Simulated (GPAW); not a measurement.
## 1 ML Cr on Rh(001), 1 substrate layers: one coupling from two orders, and a test

Can a spin model with one coupling foretell the energy of a further order of 1 ML Cr on Rh(001), 1 substrate layers?

Calculated with GPAW 26.7.0; revPBE; plane waves with GPAW's PAW setups, scalar-relativistic.

## (1) The starting structure

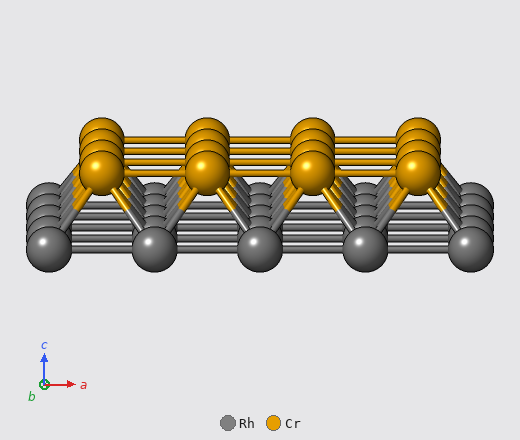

Start, viewed nearly edge on; rhodium grey, chromium orange. 4×4×1 cells are drawn. Some periodic images of atoms are drawn too.

The cell holds 2 atoms: 1 Rh and 1 Cr. Its edges and angles: a = 2.684 Å, b = 2.684 Å, c = 15.809 Å, α = 90.0°, β = 90.0°, γ = 90.0°. pseudomorphic film on the substrate's lattice, hard-sphere layer spacings, unrelaxed, 14 A of vacuum. Vacuum lies along c.

## (2) The parallel order

All energies count from this run.

Contents of order1.py:

```python
import json
import numpy as np
from ase import Atoms
from ase.parallel import paropen, parprint
from gpaw import GPAW

atoms = Atoms(['Rh', 'Cr'],
    cell=[[2.683965, 0.0, 0.0],
         [0.0, 2.683965, 0.0],
         [0.0, 0.0, 15.809132]],
    scaled_positions=[[0.0, 0.0, 0.442782],
         [0.5, 0.5, 0.557218]],
    pbc=True,
    magmoms=[0.0, 2.5])
atoms.calc = GPAW(mode={'name': 'pw', 'ecut': 550},
    xc='revPBE',
    kpts={'size': (10, 10, 1), 'gamma': True},
    occupations={'name': 'fermi-dirac', 'width': 0.1},
    convergence={'density': 1e-05, 'energy': 1e-05},
    maxiter=200,
    symmetry={'tolerance': 1e-4},
    txt='order1.txt')
e = atoms.get_potential_energy(force_consistent=True)
res = {'free_energy': e, 'energy_sigma0': atoms.get_potential_energy(), 'fermi_energy': atoms.calc.get_fermi_level()}
res['moments'] = atoms.get_magnetic_moments().tolist()
res['total'] = atoms.get_magnetic_moment()
parprint('site moments (muB):', np.round(res['moments'], 3))
parprint(f"total moment: {res['total']:.3f} muB")
parprint(f'free energy: {e:.6f} eV')
atoms.calc.write('order1.gpw')
n = atoms.calc.get_pseudo_density()
up, down = (atoms.calc.get_pseudo_density(spin=i) for i in (0, 1))
np.savez('grids.npz', density=n, spin=up - down)
with paropen('results.json', 'w') as f:
    json.dump(res, f)
```

Run with:

```sh
$ OMP_NUM_THREADS=1 python3 order1.py > order1.log
```

The program printed:

```text
site moments (muB): [-0.039  3.152]
total moment: 3.875 muB
free energy: -13.802742 eV

--- order1.txt ---
Input parameters:
  mode=PW(ecut=550),
  convergence={'density': 1e-05, 'energy': 1e-05},
  kpts=MonkhorstPack(size=(10, 10, 1), gamma=True),
  maxiter=200,
  occupations=Occupations(name='fermi-dirac', width=0.1),
  symmetry=Symmetry(tolerance=0.0001),
  xc=XC(name='revPBE')

Diagonalizing LCAO Hamiltonian
[...]
|          5 |        -5.007 |     1.000 |        -4.554 |     1.000 |
|          6 |        -3.248 |     1.000 |        -1.475 |     1.000 |
[...]
|         15 |         0.824 |     0.000 |         2.716 |     0.000 |
|         16 |         3.272 |     0.000 |         3.636 |     0.000 |
|         17 |         3.783 |     0.000 |         4.045 |     0.000 |
|         18 |         5.595 |     0.000 |         5.907 |     0.000 |

No gap
No difference between direct/indirect transitions


[key lines of the parts left out:]
Free energy:     -13.802742
Converged in 26 steps
dipole moment: (-8.022781, -8.022781, 0.051523)  # |e|*Ang
Fermi level: -0.544
```

Elapsed: 42 s, on 1 MPI rank of Intel Xeon 6975P-C (Granite Rapids), shared host; peak memory 0.24 GiB.

Spin moment in the augmentation sphere by atom:

```tsv
atom	spin moment in the augmentation sphere (μB)
Rh1	-0.04
Cr2	3.15
```

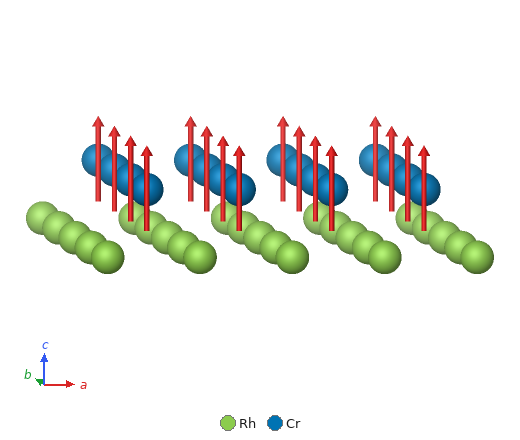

Spin moment in the augmentation sphere as arrows, the longest 3.15 μB. Up and down stand for the sign. Arrows give size and sign along the axis of quantisation, drawn up and down the page. 4×4×1 cells are drawn. Some periodic images of atoms are drawn too.

Read from the output:

```
magnetization : 3.875 μB
final state   : ferromagnetic
```

After 26 cycles the largest moment stands at 3.15 μB.

## (3) The orders used for the fit

The other orders were run with the same settings, on meshes that hold the same points. Free energies (smearing 0.1 eV, its entropy term included) are divided by the number of Cr atoms; q is in fractions of the reciprocal vectors of the first run's cell.

```tsv
order	atoms	mesh	free energy (eV)	eV per Cr	largest moment (μB)
F +	2	10×10×1	-13.8027	-13.8027	3.15
AF q=(1/2,1/2,0) +-	4	5×10×1	-27.9939	-13.9969	2.86
```

## (4) Counting neighbours

With E = −Σ J e_i·e_j over ordered pairs of unit vectors, turning a neighbour from parallel to opposed costs 2J a Cr atom. So an order lies 2 Σ n J over the parallel one, n being the opposed neighbours in each shell.

```tsv
shell	distance (Å)	neighbours	opposed in AF q=(1/2,1/2,0) +-	opposed in AF q=(0,1/2,0) +-
J1	2.68	4	4	2
J2	3.80	4	0	4
```

Only J1 is kept.

## (5) Solving

```
2 × 4 × J1 = -194.20 meV    (AF q=(1/2,1/2,0) +-)
J1 = -24.28 meV
```

## (6) The test

The couplings now give the orders that were left out:

```
2 × 2 × (-24.28) = -97.12 meV    (AF q=(0,1/2,0) +-)
```

The runs themselves:

```tsv
order	atoms	mesh	free energy (eV)	eV per Cr	largest moment (μB)	over the parallel order (meV)	foretold (meV)
AF q=(0,1/2,0) +-	4	10×5×1	-28.0328	-14.0164	3.01	-213.67	-97.12
```

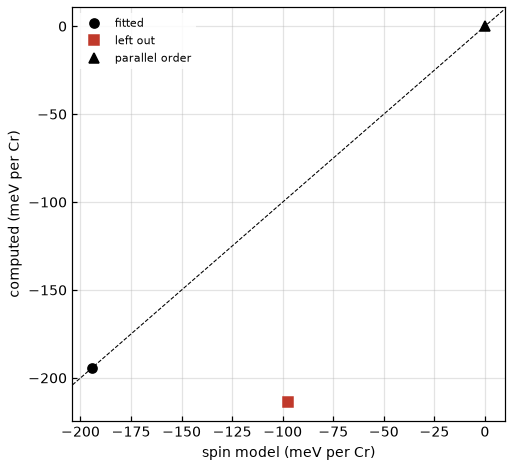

Computed energies of the orders against the model; the dashed line marks agreement.

## (7) One more shell

The miss asks for the next shell, which takes one more order into the fit and leaves none for a test.

```
2 × 4 × J1 = -194.20 meV    (AF q=(1/2,1/2,0) +-)
2 × 2 × J1 + 2 × 4 × J2 = -213.67 meV    (AF q=(0,1/2,0) +-)
J1 = -24.28 meV
J2 = -14.57 meV
```

## (8) Outcome

| Property | Result |
| --- | --- |
| J1 (Cr–Cr at 2.68 Å) | -24.3 meV |
| largest miss on the orders left out | 117 meV |
| J1 with 2 shells | -24.3 meV |
| J2 with 2 shells | -14.6 meV |

In words: The model misses the order left out by 117 meV, 55 % of the span of the orders, so it fails: these couplings alone don't describe the crystal. With the next shell added the couplings are J1 = -24.28 and J2 = -14.57 meV, untested. The first dropped shell that the test feels is J2 at 3.80 Å. The site moments spread by 9.4 % over the orders, so moments are not rigid and part of the miss lies outside a spin model. In a metal couplings reach far, and the mesh was not tested. The couplings are effective ones: further shells with opposed neighbours are folded into them or show in the miss. No mean-field temperature is given: it needs a model that holds, an unfrustrated order and couplings in all three dimensions.

[Logs and program files are shortened in this print: banners, set-up blocks, solver, clock and traceback lines can be left out without a mark of their own.]

[Logs are printed without paths, hosts, clocks, repeated set-up lines and the standing remarks that a program may print on its own settings, such as how far it seeks lower states.]

[Hosts, paths, dates, database ids (printed as entryN), source tags and the programs' standing remarks are cut or masked in the printed files.]

[Where a cell is said to come from a database of computed structures, the database is the Materials Project.]
